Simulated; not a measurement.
**A workflow on C3H7I (1-iodopropane)**

Aim: a series of 10 runs (HF/STO-3G, UHF/STO-3G, HF/3-21G, UHF/3-21G, PBE/def2-SVP) of C3H7I. 

Program for the calculation: unnamed code.

**1. Starting point**

C3H7I has 11 atoms, charge 0, and is taken as a singlet. SMILES: `CCCI`. Geometry: relaxed at PBE0-D4/def2-TZVP. This is one conformer, not always the lowest. The run starts from this shape.

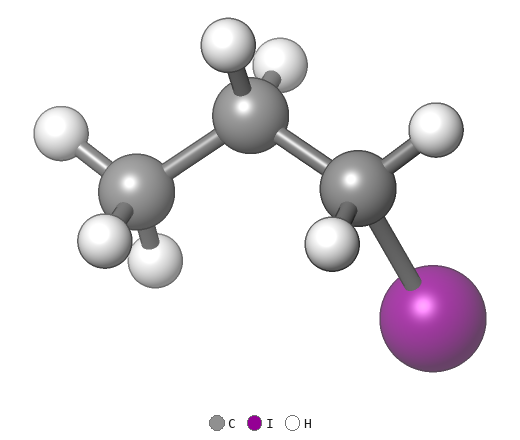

Viewed from a chosen angle; carbon grey, iodine purple, hydrogen white.

**2. A geometry optimisation at HF/STO-3G (run 1)**

The input, molecule.yaml:

```yaml
crystal:
  periodic: [false, false, false]
  atoms:
    - {symbol: C, position_ang: [-0.125200, 1.299500, -0.133500]}
    - {symbol: C, position_ang: [0.263600, -0.096100, -0.582400]}
    - {symbol: C, position_ang: [0.133400, -1.155500, 0.486200]}
    - {symbol: I, position_ang: [-1.903200, -1.498100, 1.094200]}
    - {symbol: H, position_ang: [0.037200, 2.024800, -0.933000]}
    - {symbol: H, position_ang: [-1.178800, 1.342200, 0.150800]}
    - {symbol: H, position_ang: [0.467000, 1.614400, 0.730200]}
    - {symbol: H, position_ang: [-0.318100, -0.389200, -1.461100]}
    - {symbol: H, position_ang: [1.316300, -0.099900, -0.895100]}
    - {symbol: H, position_ang: [0.654300, -0.885400, 1.403800]}
    - {symbol: H, position_ang: [0.478900, -2.129600, 0.148100]}
basis:
  gaussian:
    orbitals: STO-3G
hamiltonian:
  xc: hf
relax:
  f_tol: 0.002
output:
  orbitals: {seedname: orbitals}
```

Started as:

```
$ dft run molecule.yaml --threads 1 --pin off --max-ram 3480MiB --events-out events.jsonl --progress --plain --runs-dir runs
```

What it wrote:

```text
Warning: RAYON_NUM_THREADS=1 ignored (pool sized by the plan → 1); use --threads N
The last accepted step is kept in runs//last_step.txt (removed where the run ends without a failure and the disk answers)
[... 56 lines left out ...]
Total energy: -189581.71079726 eV, -6966.9993687002 hartree
[... 11 lines left out ...]
Dipole moment:     0.375353     0.092297    -0.131366 e Å
```

It took 12 s on 1 thread of Arm Neoverse V1, shared host; peak memory 0.12 GiB.

Step by step:

| step | energy from the first frame kept (eV) | largest force (eV/Å) |
| --- | --- | --- |
| 1 | 0.0000 | 2.2096 |
| 2 | -0.0522 | 0.6939 |
| 3 | -0.0584 | 0.8682 |
| 4 | -0.0736 | 0.0485 |
| 5 | -0.0738 | 0.0267 |
| 6 | -0.0739 | 0.0031 |
| 7 | -0.0739 | 0.0009 |

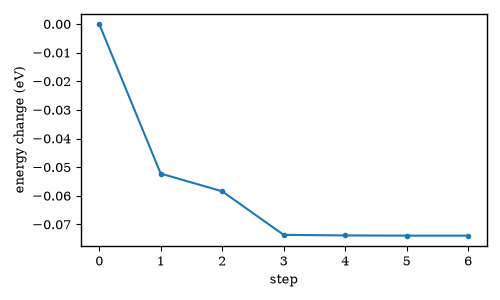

Energy along the run.

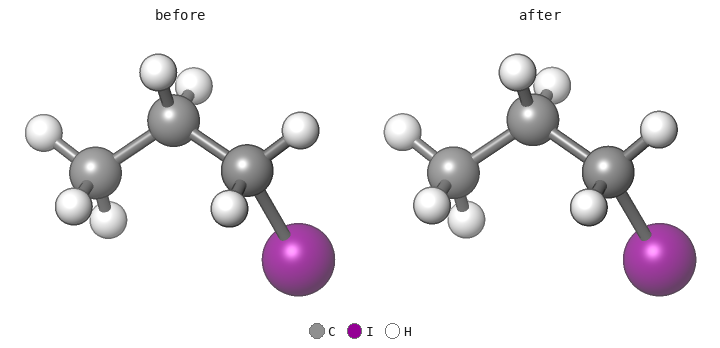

Before and after, at one scale.

After the run. Bond lengths: C1–C2 1.540 Å, C2–C3 1.546 Å, C3–I4 2.128 Å, C1–H5 1.086 Å, C1–H6 1.086 Å, C1–H7 1.086 Å, C2–H8 1.088 Å, C2–H9 1.090 Å, C3–H10 1.087 Å, C3–H11 1.087 Å. Some angles: C1–C2–C3 113.8°, C2–C3–I4 114.5°, C1–C2–H8 109.7°, C1–C2–H9 109.0°, C3–C2–H8 109.6°, C3–C2–H9 107.3°, C2–C1–H5 110.1°, C2–C1–H6 110.8°, C2–C1–H7 110.7°, C2–C3–H10 109.8°.

**3. The harmonic vibrations at HF/STO-3G (run 2)**

The input, molecule.yaml:

```yaml
crystal:
  periodic: [false, false, false]
  atoms:
    - {symbol: C, position_ang: [-0.124262, 1.317986, -0.133341]}
    - {symbol: C, position_ang: [0.266059, -0.100747, -0.589117]}
    - {symbol: C, position_ang: [0.098298, -1.177241, 0.507880]}
    - {symbol: I, position_ang: [-1.915604, -1.528070, 1.100640]}
    - {symbol: H, position_ang: [0.039175, 2.027159, -0.938898]}
    - {symbol: H, position_ang: [-1.171258, 1.357441, 0.150817]}
    - {symbol: H, position_ang: [0.474028, 1.625181, 0.719306]}
    - {symbol: H, position_ang: [-0.318118, -0.378450, -1.464557]}
    - {symbol: H, position_ang: [1.314142, -0.102179, -0.888232]}
    - {symbol: H, position_ang: [0.661435, -0.892537, 1.393329]}
    - {symbol: H, position_ang: [0.501505, -2.121443, 0.150374]}
basis:
  gaussian: {orbitals: STO-3G}
phonons: {temperatures: {t_min: 298.15, t_max: 298.15, t_step: 1}}
hamiltonian: {xc: hf}
```

Started as:

```
$ dft run molecule.yaml --threads 1 --pin off --max-ram 3480MiB --events-out events.jsonl --progress --plain --runs-dir runs
```

What it wrote:

```text
Warning: RAYON_NUM_THREADS=1 ignored (pool sized by the plan → 1); use --threads N
[... 357 lines left out ...]
Total energy: -189581.71079820 eV, -6966.9993687349 hartree
[... 11 lines left out ...]
Dipole moment:     0.375353     0.092296    -0.131366 e Å
Vibrations: 127.43 210.58 290.54 449.93 671.64 915.93 982.41 1057.05 1242.61 1254.43 1298.38 1461.08 1509.74 1571.23 1665.18 1742.68 1803.08 1817.08 1831.65 1841.25 3572.67 3602.15 3613.53 3716.66 3737.31 3754.29 3758.05 cm⁻¹, zero-point energy 3.068519 eV
```

Run time: 85 s. Hardware: 1 thread of Arm Neoverse V1, shared host; peak memory 0.11 GiB.

Runs 3 to 9 aren't shown in full; the table further down has their settings and results.

**4. The harmonic vibrations at PBE/def2-SVP (core potential) (run 10)**

The input, input.yaml:

```yaml
crystal:
  periodic: [false, false, false]
  atoms:
    - symbol: C
      position_ang: [-0.123036, 1.318375, -0.139253]
    - symbol: C
      position_ang: [0.264635, -0.092262, -0.580391]
    - symbol: C
      position_ang: [0.133946, -1.167544, 0.486724]
    - symbol: I
      position_ang: [-1.937535, -1.540598, 1.124713]
    - symbol: H
      position_ang: [0.037674, 2.049913, -0.956045]
    - symbol: H
      position_ang: [-1.192149, 1.365387, 0.152750]
    - symbol: H
      position_ang: [0.477856, 1.649489, 0.733463]
    - symbol: H
      position_ang: [-0.314859, -0.390143, -1.480352]
    - symbol: H
      position_ang: [1.335079, -0.103881, -0.893736]
    - symbol: H
      position_ang: [0.661744, -0.905359, 1.423741]
    - symbol: H
      position_ang: [0.482045, -2.156279, 0.136587]
basis:
  gaussian:
    orbitals: def2-SVP
hamiltonian:
  xc: {name: PBE}
phonons:
  temperatures: {t_min: 298.15, t_max: 298.15, t_step: 1}
```

Started as:

```
$ dft run input.yaml --threads 1 --pin off --max-ram 3480MiB --events-out events.jsonl --progress --plain --runs-dir runs
```

What it wrote (excerpt; [...] marks lines left out):

```text
Warning: RAYON_NUM_THREADS=1 ignored (pool sized by the plan → 1); use --threads N
[...]
1196 factors; their error is unknown
[...]
1196 factors; their error is unknown
[...]
1196 factors; their error is unknown
[...]
1196 factors; their error is unknown
[...]
1196 factors; their error is unknown
[...]
1196 factors; their error is unknown
[...]
1196 factors; their error is unknown
[...]
1196 factors; their error is unknown
[...]
1196 factors; their error is unknown
[...]
1196 factors; their error is unknown
[...]
1196 factors; their error is unknown
[...]
1196 factors; their error is unknown
[...]
1196 factors; their error is unknown
[...]
1196 factors; their error is unknown
[...]
1196 factors; their error is unknown
[...]
1196 factors; their error is unknown
[...]
Dipole moment:     0.359419     0.116560    -0.152688 e Å
Vibrations: 122.28 188.08 269.10 375.75 492.43 739.12 798.44 876.19 984.88 1000.33 1074.81 1162.88 1168.57 1246.53 1314.67 1351.21 1392.30 1396.25 1419.11 1427.47 2946.21 2971.16 3009.05 3029.71 3058.11 3068.39 3105.06 cm⁻¹, zero-point energy 2.478947 eV
```

It took 2.5 min on 1 thread of Arm Neoverse V1, shared host; peak memory 0.13 GiB.

**5. Overview of the runs**

| run | level | task | walk f tol | partner | energy (Eh) | dipole moment (D) | wall time |
| --- | --- | --- | --- | --- | --- | --- | --- |
| 1 | HF/STO-3G | optimise | 0.002 | base | -6966.999369 | 1.96 | 12 s |
| 2 | HF/STO-3G | frequencies | – | base | -6966.999369 | 1.96 | 85 s |
| 3 | UHF/STO-3G | energy | – | cation | -6966.748513 | – | 2.8 s |
| 4 | UHF/STO-3G | optimise | – | cation | -6966.752464 | – | 26 s |
| 5 | HF/3-21G | optimise | 0.002 | base | -7004.876023 | 2.39 | 20 s |
| 6 | HF/3-21G | frequencies | – | base | -7004.876023 | 2.39 | 2.1 min |
| 7 | UHF/3-21G | energy | – | cation | -7004.562225 | – | 7.8 s |
| 8 | UHF/3-21G | optimise | – | cation | -7004.565234 | – | 61 s |
| 9 | PBE/def2-SVP (core potential) | optimise | 0.002 | base | -415.963016 | 1.96 | 29 s |
| 10 | PBE/def2-SVP (core potential) | frequencies | – | base | -415.963016 | 1.96 | 2.5 min |

**6. Outcome**

| quantity | value |
| --- | --- |
| run 10, PBE/def2-SVP: total energy | -415.96302 Eh |
| run 10, PBE/def2-SVP: dipole moment | 1.96 D |
| run 10, PBE/def2-SVP: largest force on an atom | 0.001 eV/Å |
| run 10, PBE/def2-SVP: lowest harmonic wavenumber | 122 cm⁻¹ |
| run 10, PBE/def2-SVP: highest harmonic wavenumber | 3105 cm⁻¹ |
| run 10, PBE/def2-SVP: zero-point energy | 239.2 kJ/mol |
| vertical ionisation energy (to the doublet cation), HF/STO-3G | 6.826 eV |
| vertical ionisation energy (to the doublet cation), HF/3-21G | 8.539 eV |
| adiabatic ionisation energy (to the doublet cation, no zero-point term), HF/STO-3G | 6.719 eV |
| adiabatic ionisation energy (to the doublet cation, no zero-point term), HF/3-21G | 8.457 eV |

At HF/STO-3G: removing an electron at fixed nuclei costs 6.83 eV (157 kcal/mol). In a minimal basis such a difference can be off by several eV, whatever the method. At HF/3-21G: the vertical ionisation energy comes to 8.54 eV (197 kcal/mol). At HF/STO-3G: the adiabatic ionisation energy (to the doublet cation, no zero-point term) is 6.72 eV (648 kJ/mol). At HF/3-21G: the adiabatic ionisation energy (to the doublet cation, no zero-point term) is 8.46 eV (195 kcal/mol). Some runs of one species differ in core potentials or relativity; totals across that change don't compare. In runs 1, 2, 3, 4 the basis is minimal, so the values are rough. In runs 1, 2, 3, 4, 5, 6, 7, 8 relativity is left out where basis or elements ask for it. All runs together took 8.7 min, the longest 2.5 min.
